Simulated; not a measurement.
# Bands of alpha-Al₂Se₃ ferroelectric layer monolayer along high-symmetry lines

Alpha-Al₂Se₃ ferroelectric layer monolayer, a = 3.742 Å in the plane. The bands below were taken from a PBE calculation by the program (a plane-wave cutoff of 420 eV and 12 × 12 × 1 k-points). Zero is the top of the valence band.

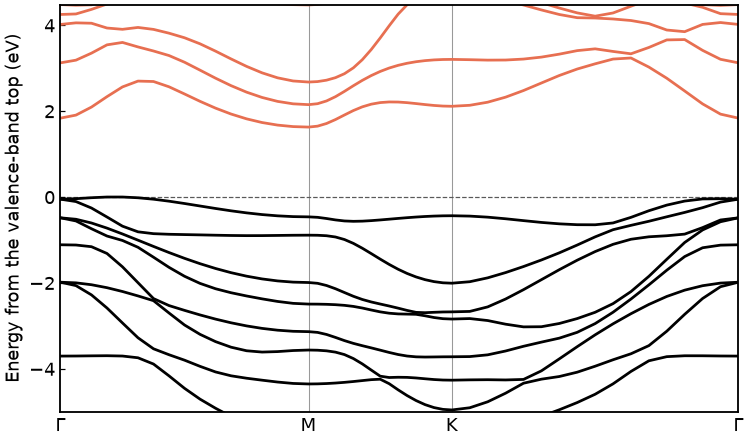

On the lines shown, the highest filled state is between Γ and M (about 25 % of the way from Γ), the lowest empty one at M. The gap between them is 1.63 eV and indirect; the smallest vertical gap is 1.89 eV, at Γ. PBE as a rule gives too small a gap, so the measured one is probably larger. Spin–orbit coupling isn't included.

| point | highest filled (eV) | lowest empty (eV) | difference (eV) |
| --- | --- | --- | --- |
| Γ | −0.05 | 1.84 | 1.89 |
| M | −0.46 | 1.63 | 2.09 |
| K | −0.44 | 2.11 | 2.55 |

Run time: 19 s on 2 threads of Intel Xeon 6975P-C (Granite Rapids), shared host (SCF, bands and DOS, PBE-D3(BJ), Al2Se3, 5 atoms, k-mesh 12×12×1, cutoff 420 eV).
